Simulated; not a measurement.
# TaBe3: candidate structures, part 4 of 4

Which of 2 starting structures gives the lowest energy for TaBe3? Each is relaxed alike.

DFT PBE, scalar-relativistic, plane waves, PAW.

### 9 The relaxation (candidate B)

input.yaml reads:

```yaml
crystal:
  lattice:
    - [2.8695874922, 1.6567571111, 3.1132372759]
    - [-2.8695874922, 1.6567571111, 3.1132372759]
    - [0.0, -3.3135142222, 3.1132372759]
  atoms:
    - { symbol: Ta, position: [0.5, 0.5, 0.5] }
    - { symbol: Ta, position: [0.0, 0.0, 0.0] }
    - { symbol: Be, position: [0.9572551209, 0.5427448791, 0.75] }
    - { symbol: Be, position: [0.75, 0.9572551209, 0.5427448791] }
    - { symbol: Be, position: [0.5427448791, 0.75, 0.9572551209] }
    - { symbol: Be, position: [0.0427448791, 0.4572551209, 0.25] }
    - { symbol: Be, position: [0.25, 0.0427448791, 0.4572551209] }
    - { symbol: Be, position: [0.4572551209, 0.25, 0.0427448791] }
basis:
  ecutwfc: 420
kpoints:
  mp_grid: { grid: [12, 12, 12] }
hamiltonian:
  xc: pbe
scf:
  occupations: { method: gaussian, width: 0.1 }
output:
  forces: true
  stress: true
  eigenvalues: true
relax:
  adjacent_minimum: "off"
  f_tol: 0.01
  max_steps: 80
  cell: { stress_tol: 0.05 }
```

On the command line:

```
$ dft run input.yaml --threads 1 --pin off --max-ram 2560MiB --backend cpu --events-out ev --progress --plain --runs-dir out
```

The program printed:

```text
Warning: RAYON_NUM_THREADS=1 ignored (pool sized by the plan → 1); use --threads N
Engine: dft, aarch64-unknown-linux-gnu
Pseudopotentials: kind: paw
Pseudopotential: Ta, paw, valence charge 13, recommended cutoff 420 eV (normal), Ta.paw
Pseudopotential: Be, paw, valence charge 2, recommended cutoff 420 eV (normal), Be.paw
Functional definition: PBE
  parameter kappa = 0.804
  parameter beta = 0.06672455060314922
  exchange = pbe_x(kappa = kappa, mu = beta*pi^2/3)
  correlation = pbe_c(beta = beta)
Crystal: 8 atoms, lattice volume = 88.806 Å³
Basis set: ecut = 420 eV, 1775 PW (Γ), exchange–correlation on 64×64×64 points (8 copies of the dense FFT grid, shifted against one another)
Bands: 27, of which v1, the nominal top of the filled ones, is band 19 counted from 1 (18 counted from 0)
Symmetry: 12 space group operations
Space group: R-3c (ITA 167), of the structure as read, at distance tolerance 4.5e-5 Å
k-points: 189 of 1728
Non-local potential: Ta, projectors of the file, l = 0: 3, l = 1: 2, l = 2: 2, l = 3: 1
Non-local potential: Be, projectors of the file, l = 0: 2, l = 1: 2, l = 2: 1
PAW form: soft (Blöchl's): semilocal exchange-correlation on the pseudo side does not see the compensation charge
PAW one-centre angular grid: Ta, 590 points (default); XC on 64 Gauss nodes
PAW one-centre angular grid: Be, 110 points (default); XC on 64 Gauss nodes
Initial density: superposition of atomic densities (neutral atoms: chi_scale 0, normalization atom), corrected by the library's trained network
Initial wavefunctions: pseudopotential atomic-orbital guess
Functional: x = pbe(κ = 0.804, μ = 0.2195149727645171), c = pbe(β = 0.06672455060314922)
SCF iter   1: F=—  HF=-20418.921693 eV  |F-HF|=—  |Δ(HF+E_count)|=         —  Δρ=4.37e-3  dr2=1.72e-2  ethr=1.77e-3  ⟨swp⟩=6.8  Hψ=26426  notcnv=0
preconditioner: auto → Kerker (q_TF=auto, 2.368 Å⁻¹)  [metal: Δε(μ)=0.002 eV  Ē_g=5.914 eV  σ=0.100 eV  W_gap=0.01  n_scr=20 (ndim 8)  ℏωp=18.5 eV  f_vac=0.000  D(μ)=5.23/eV (n_scr^D=50)]
SCF iter   2: F=—  HF=-20418.920318 eV  |F-HF|=—  |Δ(HF+E_count)|=   1.37e-3  Δρ=2.49e-3  dr2=4.52e-3  ethr=4.52e-5  ⟨swp⟩=1.1  Hψ=6632  notcnv=0  defer=1
SCF iter   3: F=—  HF=-20418.919780 eV  |F-HF|=—  |Δ(HF+E_count)|=   5.39e-4  Δρ=5.67e-4  dr2=3.82e-4  ethr=1.19e-5  ⟨swp⟩=1.0  Hψ=4857  notcnv=0  defer=1
SCF iter   4: F=—  HF=-20418.919709 eV  |F-HF|=—  |Δ(HF+E_count)|=   7.07e-5  Δρ=1.32e-4  dr2=1.85e-5  ethr=1.01e-6  ⟨swp⟩=2.2  Hψ=6955  notcnv=0  defer=1
SCF iter   5: F=—  HF=-20418.919763 eV  |F-HF|=—  |Δ(HF+E_count)|=   5.37e-5  Δρ=1.30e-5  dr2=1.16e-7  ethr=4.88e-8  ⟨swp⟩=2.0  Hψ=6704  notcnv=0  defer=1
SCF iter   6: F=-20418.919763 eV  HF=-20418.919763 eV  |F-HF|=3.11e-9  |Δ(HF+E_count)|=   4.28e-9  Δρ=2.51e-6  dr2=6.47e-9  ethr=2.63e-10  ⟨swp⟩=8.5  Hψ=21426  notcnv=0
SCF 1 converged in 6 iterations: F = -20418.919763 eV  dr2 = 6.47e-9
relax step   1: F+E_penalty+E_count = -20418.91976268 eV  Δ(F+E_penalty+E_count) = +0.000e0 eV  max|allowed force component| = 1.868e-2 eV/Å  Δτ_max = 0.0000 Å  P = +0.153 GPa  Ω = 88.806 Å³  (6 SCF iters, dr2 threshold 1.00e-7 eV, accepted)
Crystal: 8 atoms, lattice volume = 88.922 Å³
Initial density: handed on by an earlier stage of this run
Initial wavefunctions: those handed on with the density
iter 1 solved again at ethr=3.83e-7 eV; its pass at ethr=3.10e-3 eV (dr2=1.45e-4 eV) is discarded
SCF iter   1: F=—  HF=-20418.919787 eV  |F-HF|=—  |Δ(HF+E_count)|=         —  Δρ=3.03e-4  dr2=1.63e-4  ethr=3.83e-7  ⟨swp⟩=2.0  Hψ=24609  notcnv=0
preconditioner: auto → Kerker (q_TF=auto, 2.368 Å⁻¹)  [metal: Δε(μ)=0.004 eV  Ē_g=5.914 eV  σ=0.100 eV  W_gap=0.02  n_scr=20 (ndim 8)  ℏωp=18.5 eV  f_vac=0.000  D(μ)=5.23/eV (n_scr^D=50)]
SCF iter   2: F=—  HF=-20418.919802 eV  |F-HF|=—  |Δ(HF+E_count)|=   1.46e-5  Δρ=1.60e-4  dr2=4.58e-5  ethr=3.83e-7  ⟨swp⟩=1.0  Hψ=5104  notcnv=0
SCF iter   3: F=—  HF=-20418.919786 eV  |F-HF|=—  |Δ(HF+E_count)|=   1.60e-5  Δρ=2.13e-5  dr2=6.92e-7  ethr=1.21e-7  ⟨swp⟩=2.2  Hψ=6653  notcnv=0
iter 4 did not close the SCF: its close was put off for the readings that it lacked (scf_convergence_deferred on its scf_iter line)
SCF iter   4: F=-20418.919786 eV  HF=-20418.919786 eV  |F-HF|=9.24e-9  |Δ(HF+E_count)|=   2.89e-7  Δρ=4.83e-6  dr2=1.88e-8  ethr=1.82e-9  ⟨swp⟩=2.0  Hψ=6924  notcnv=0
iter 5 did not close the SCF: its close was put off for the readings that it lacked (scf_convergence_deferred on its scf_iter line)
SCF iter   5: F=-20418.919786 eV  HF=-20418.919786 eV  |F-HF|=8.80e-10  |Δ(HF+E_count)|=   3.34e-9  Δρ=9.66e-7  dr2=1.29e-9  ethr=4.94e-11  ⟨swp⟩=2.2  Hψ=7329  notcnv=0
SCF iter   6: F=-20418.919786 eV  HF=-20418.919786 eV  |F-HF|=3.64e-12  |Δ(HF+E_count)|=  2.76e-10  Δρ=1.17e-7  dr2=1.12e-11  ethr=3.39e-12  ⟨swp⟩=1.5  Hψ=12865  notcnv=0
SCF 2 converged in 6 iterations: F = -20418.919786 eV  dr2 = 1.12e-11
relax step   2: F+E_penalty+E_count = -20418.91978572 eV  Δ(F+E_penalty+E_count) = -2.304e-5 eV  max|allowed force component| = 4.697e-3 eV/Å  Δτ_max = 0.0008 Å  P = -0.048 GPa  Ω = 88.922 Å³  energy of the carried Pulay correction = -3.075e-5 eV  (6 SCF iters, dr2 threshold 1.69e-7 eV, accepted)
Crystal: 8 atoms, lattice volume = 88.900 Å³
iter 1 solved again at ethr=2.31e-8 eV; its pass at ethr=3.10e-3 eV (dr2=8.76e-6 eV) is discarded
SCF iter   1: F=—  HF=-20418.919811 eV  |F-HF|=—  |Δ(HF+E_count)|=         —  Δρ=1.04e-4  dr2=1.10e-5  ethr=2.31e-8  ⟨swp⟩=2.0  Hψ=24649  notcnv=0
preconditioner: auto → Kerker (q_TF=auto, 2.368 Å⁻¹)  [metal: Δε(μ)=0.001 eV  Ē_g=5.916 eV  σ=0.100 eV  W_gap=0.01  n_scr=20 (ndim 8)  ℏωp=18.5 eV  f_vac=0.000  D(μ)=5.24/eV (n_scr^D=50)]
SCF iter   2: F=—  HF=-20418.919855 eV  |F-HF|=—  |Δ(HF+E_count)|=   4.39e-5  Δρ=5.67e-5  dr2=3.17e-6  ethr=2.31e-8  ⟨swp⟩=1.0  Hψ=5122  notcnv=0
iter 3 did not close the SCF: its close was put off for the readings that it lacked (scf_convergence_deferred on its scf_iter line)
SCF iter   3: F=-20418.919854 eV  HF=-20418.919854 eV  |F-HF|=1.24e-8  |Δ(HF+E_count)|=   9.21e-7  Δρ=7.08e-6  dr2=4.16e-8  ethr=8.35e-9  ⟨swp⟩=2.3  Hψ=6819  notcnv=0
iter 4 did not close the SCF: its close was put off for the readings that it lacked (scf_convergence_deferred on its scf_iter line)
SCF iter   4: F=-20418.919854 eV  HF=-20418.919854 eV  |F-HF|=6.15e-10  |Δ(HF+E_count)|=   1.06e-8  Δρ=1.24e-6  dr2=1.29e-9  ethr=1.09e-10  ⟨swp⟩=2.1  Hψ=6936  notcnv=0
iter 5 did not close the SCF: its close was put off for the readings that it lacked (scf_convergence_deferred on its scf_iter line)
SCF iter   5: F=-20418.919854 eV  HF=-20418.919854 eV  |F-HF|=7.28e-12  |Δ(HF+E_count)|=  1.64e-10  Δρ=1.32e-7  dr2=1.12e-11  ethr=3.40e-12  ⟨swp⟩=2.2  Hψ=6725  notcnv=0
SCF iter   6: F=-20418.919854 eV  HF=-20418.919854 eV  |F-HF|=1.09e-11  |Δ(HF+E_count)|=    0.00e0  Δρ=1.98e-8  dr2=2.13e-13  ethr=1.00e-12  ⟨swp⟩=1.0  Hψ=10962  notcnv=0
SCF 3 converged in 6 iterations: F = -20418.919854 eV  dr2 = 2.13e-13
relax step   3: F+E_penalty+E_count = -20418.91985392 eV  Δ(F+E_penalty+E_count) = -6.819e-5 eV  max|allowed force component| = 3.376e-3 eV/Å  Δτ_max = 0.0005 Å  P = -0.005 GPa  Ω = 88.900 Å³  energy of the carried Pulay correction = -2.493e-5 eV  (6 SCF iters, dr2 threshold 1.61e-7 eV, accepted)
Initial wavefunctions: pseudopotential atomic-orbital guess (no wavefunctions were taken with the density)
iter 1 solved again at ethr=1.11e-6 eV; its pass at ethr=3.10e-3 eV (dr2=4.21e-4 eV) is discarded
SCF iter   1: F=—  HF=-20418.919833 eV  |F-HF|=—  |Δ(HF+E_count)|=         —  Δρ=4.57e-5  dr2=4.03e-8  ethr=1.11e-6  ⟨swp⟩=2.6  Hψ=37032  notcnv=0
eigensolver tolerance schedule: the retry pair's looser diagonalisation over-reported the residual by 10454.71 of it (diagonalisation noise at an unbounded share of the residual, at the tolerance the schedule requests for it); recorded, not acted on — ethr = c·dr2/N_el stays at c = 1.0e-1
SCF iter   2: F=—  HF=-20418.919881 eV  |F-HF|=—  |Δ(HF+E_count)|=   4.76e-5  Δρ=2.31e-5  dr2=1.02e-8  ethr=1.06e-10  ⟨swp⟩=3.0  Hψ=10544  notcnv=0
SCF iter   3: F=—  HF=-20418.919881 eV  |F-HF|=—  |Δ(HF+E_count)|=   8.27e-7  Δρ=1.66e-6  dr2=9.08e-11  ethr=2.67e-11  ⟨swp⟩=1.0  Hψ=5103  notcnv=0
iter 4 did not close the SCF: its close was put off for the readings that it lacked (scf_convergence_deferred on its scf_iter line)
SCF iter   4: F=-20418.919881 eV  HF=-20418.919881 eV  |F-HF|=0.00e0  |Δ(HF+E_count)|=   4.17e-9  Δρ=1.82e-7  dr2=1.63e-11  ethr=1.00e-12  ⟨swp⟩=1.0  Hψ=5105  notcnv=0
iter 5 did not close the SCF: its close was put off for the readings that it lacked (scf_convergence_deferred on its scf_iter line)
SCF iter   5: F=-20418.919881 eV  HF=-20418.919881 eV  |F-HF|=0.00e0  |Δ(HF+E_count)|=  3.64e-12  Δρ=7.40e-8  dr2=3.43e-12  ethr=1.00e-12  ⟨swp⟩=1.0  Hψ=5103  notcnv=0
iter 6 did not close the SCF: its close was put off for the readings that it lacked (scf_convergence_deferred on its scf_iter line)
SCF iter   6: F=-20418.919881 eV  HF=-20418.919881 eV  |F-HF|=3.64e-12  |Δ(HF+E_count)|=  7.28e-12  Δρ=3.45e-8  dr2=7.89e-13  ethr=1.00e-12  ⟨swp⟩=1.0  Hψ=5103  notcnv=0
iter 7 did not close the SCF: its close was put off for the readings that it lacked (scf_convergence_deferred on its scf_iter line)
SCF iter   7: F=-20418.919881 eV  HF=-20418.919881 eV  |F-HF|=7.28e-12  |Δ(HF+E_count)|=  7.28e-12  Δρ=1.07e-8  dr2=7.05e-14  ethr=1.00e-12  ⟨swp⟩=1.0  Hψ=5103  notcnv=0
SCF iter   8: F=-20418.919881 eV  HF=-20418.919881 eV  |F-HF|=1.82e-11  |Δ(HF+E_count)|=  2.18e-11  Δρ=1.35e-9  dr2=1.25e-15  ethr=1.00e-12  ⟨swp⟩=1.0  Hψ=10979  notcnv=0
SCF 4 converged in 8 iterations: F = -20418.919881 eV  dr2 = 1.25e-15
relax step   4: F+E_penalty+E_count = -20418.91988146 eV  Δ(F+E_penalty+E_count) = -2.754e-5 eV  max|allowed force component| = 3.379e-3 eV/Å  Δτ_max = 0.0000 Å  P = -0.005 GPa  Ω = 88.900 Å³  stress off target by 2.29e-2 GPa  SCF on the basis re-selected at this cell (its energy is not comparable with the rows above)  (8 SCF iters)
basis re-selected at this cell: Δ(F+E_penalty+E_count) = -2.754e-5 eV, ΔP = +0.000 GPa vs the last step (what re-selecting the basis moved, of the pressure what is left beyond the Pulay correction that the steps carried, after the strain that the cell walked since its last selection, with what the two solves' SCF thresholds leave and, on support functions, any second-order correction that the steps lacked; it is no measure of the basis error at this ecutwfc). This SCF's stress stands 2.29e-2 GPa from its target on what of the cell is left free (relax.cell.stress_tol is 5.00e-2 GPa) and its largest allowed force component is 3.38e-3 eV/Å (relax.f_tol is 1.00e-2 eV/Å): within both
SCF converged after 8 iterations
Free energy (F): -20418.919881 eV
Harris-Foulkes:  -20418.919881 eV  (|F-HF|=1.82e-11)
Internal energy: -20418.893686 eV  (E = F + TS)
E sigma→0 (E₀):  -20418.906784 eV
Entropy (-TS):   -0.026195 eV (-3.274 meV/atom)
Fermi energy:    11.289893 eV
--- Per-component energies (eV) ---
  E_band       = -315.961344
  E_kinetic    = 851.973310
  E_local      = -1704.367079  (includes V_loc(G=0)·N_el)
  E_nonlocal   = 58.957658
  E_hartree    = 621.259611
  E_xc         = -553.095036
  E_vxc        = -529.595262  (∫ρ·V_xc dr)
  E_paw        = -17151.354188  (= ΣΔE_a)
  E_vpaw       = -235.449487  (= ΣTr[D̂ρ^β])
  E_aug_tail   = 0.000293  (compensation charges beyond the density's cutoff)
  E_ewald      = -2542.268255
  E_smearing   = -0.026195  (= −TS)
  E_closure    = -0.000000  (closes the sum)
  Σ components = -20418.919881   (vs F -20418.919881, Δ=0.00e0)
--- Forces (eV/Å), atoms counted from 1 ---
  atom   1  Ta    -0.00000000     0.00000000     0.00000000
  atom   2  Ta    -0.00000000    -0.00000000    -0.00000000
  atom   3  Be    -0.00337858    -0.00000000     0.00000000
  atom   4  Be     0.00168929    -0.00292594    -0.00000000
  atom   5  Be     0.00168929     0.00292594     0.00000000
  atom   6  Be     0.00337858     0.00000000    -0.00000000
  atom   7  Be    -0.00168929     0.00292594     0.00000000
  atom   8  Be    -0.00168929    -0.00292594    -0.00000000
  max |Σ_I F_I| component: 9.25e-18 eV/Å
--- Stress (GPa, compression-positive) ---
       -0.018722      -0.000000       0.000000
       -0.000000      -0.018722      -0.000000
        0.000000       0.000000       0.022905
  P = ⅓ Tr σ = -0.0048 GPa (-0.048 kbar)
--- Band table (eV; the first three rows and the last of 189) ---
  k-point 0: bands = ["-56.0553", "-56.0503", "-22.6738", "-22.6738", "-22.5953", "-22.5953", "-22.5592", "-22.5324", "2.1113", "6.5424", "6.5424", "7.6741", "8.4529", "8.9090", "8.9090", "9.5636", "9.7940", "9.7940", "11.5233", "11.5233", "12.9801", "14.0670", "14.1114", "14.1114", "14.5964", "14.5964", "17.5254"]
  k-point 1: bands = ["-56.0552", "-56.0504", "-22.6727", "-22.6725", "-22.5968", "-22.5966", "-22.5589", "-22.5330", "2.1661", "6.4490", "6.5791", "7.6671", "8.5094", "8.8714", "8.9395", "9.4056", "9.7370", "9.8995", "11.4297", "11.5193", "13.1796", "13.9362", "14.0447", "14.1908", "14.6748", "14.7128", "17.3777"]
  k-point 2: bands = ["-56.0549", "-56.0506", "-22.6693", "-22.6685", "-22.6013", "-22.6005", "-22.5580", "-22.5348", "2.3293", "6.1522", "6.6875", "7.7382", "8.4856", "8.8502", "8.9716", "9.2131", "9.6964", "10.0015", "11.2067", "11.5148", "13.4972", "13.5952", "13.9905", "14.4251", "14.8270", "15.0115", "17.0748"]
  k-point 188: bands = ["-56.0527", "-56.0527", "-22.6381", "-22.6381", "-22.6381", "-22.6381", "-22.5528", "-22.5528", "5.4810", "5.4810", "7.3336", "7.3336", "7.4477", "7.4477", "7.4477", "7.4477", "11.3066", "11.3066", "11.3066", "11.3066", "13.3806", "13.3806", "14.1158", "14.1158", "14.1158", "14.1158", "17.7098"]
--- Relaxed structure (3 steps of the walk, 3 accepted, 1 SCFs on fresh bases) ---
  F+E_penalty+E_count = -20418.91988146 eV   max|allowed force component| = 3.379e-3 eV/Å   (the final SCF, on the basis selected at the relaxed cell)
  cell:  # Å, volume = 88.9001 Å³
    - [2.870233579107372, 1.6571301295347445, 3.1151370049235574]
    - [-2.870233579107372, 1.6571301295347445, 3.1151370049235574]
    - [-3.0880087414243386e-35, -3.3142602590694885, 3.1151370049235574]
  atoms:
    - { symbol: Ta, position: [0.5, 0.5, 0.5000000000000002] }
    - { symbol: Ta, position: [-5.994844868015902e-21, 4.6314859840319306e-21, 1.3633588839839622e-21] }
    - { symbol: Be, position: [0.9574796374726928, 0.5425203625273075, 0.7500000000000002] }
    - { symbol: Be, position: [0.7500000000000001, 0.9574796374726928, 0.5425203625273076] }
    - { symbol: Be, position: [0.5425203625273074, 0.7500000000000001, 0.9574796374726929] }
    - { symbol: Be, position: [0.04252036252730729, 0.45747963747269266, 0.25000000000000006] }
    - { symbol: Be, position: [0.25, 0.04252036252730729, 0.4574796374726928] }
    - { symbol: Be, position: [0.4574796374726927, 0.25, 0.04252036252730734] }
```

It took 1.7 min on 1 thread of Arm Neoverse V2, shared host; peak memory 0.61 GiB.

Step by step:

| step | E - E(step 1) (eV/cell) | largest force component (eV/Å) | pressure (GPa) | volume (Å³) |
| --- | --- | --- | --- | --- |
| 1 | 0.0000 | 0.0187 | 0.15 | 88.81 |
| 2 | 0.0000 | 0.0047 | -0.05 | 88.92 |
| 3 | -0.0001 | 0.0034 | -0.01 | 88.90 |
| 4 | -0.0001 | 0.0034 | 0.00 | 88.90 |

Step 1 is the start. Step 4 repeats the geometry before it on a plane-wave basis chosen anew for that cell, so its energy need not be comparable with the rows above.

Lengths and angles in the start's conventional setting:

|  | before | after | change |
| --- | --- | --- | --- |
| a (Å) | 5.739 | 5.740 | 0.0 % |
| b (Å) | 5.739 | 5.740 | 0.0 % |
| c (Å) | 9.340 | 9.345 | +0.1 % |
| volume (Å³/atom) | 11.10 | 11.11 | +0.1 % |
| shortest distance (Å) | 2.060 | 2.063 | +0.1 % |
| space group (0.01 Å) | R-3c | R-3c | same |

Forces and stress were held to the start's 12 operations: a distortion of lower symmetry was not tested.

### 10 What came out

What follows sums up all 4 parts.

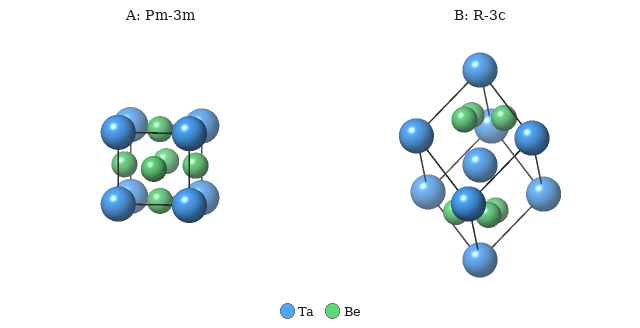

The relaxed structures, one cell each, at one scale.

Formation energies count from the elements, computed with the same settings in runs not shown here.

```
candidate                               start  space group at the end  atoms  volume (Å³/atom)  energy above the lowest (meV/atom)  gap on the mesh (eV)  formation energy (eV/atom)
        A  Cu3Au (L1_2) type (Pm-3m, No. 221)                   Pm-3m      4             11.03                                 0.0                  0.00                      -0.078
        B           AlF3 type (R-3c, No. 167)                    R-3c      8             11.11                               350.9                  0.00                      +0.273
```

In words: A (Pm-3m) is lowest, 351 meV/atom under B. Other structures, not tried here, may lie lower. With -0.08 eV/atom the lowest lies under the elements, which doesn't yet make it stable against other compounds of them. Spin-orbit coupling is left out for Ta.
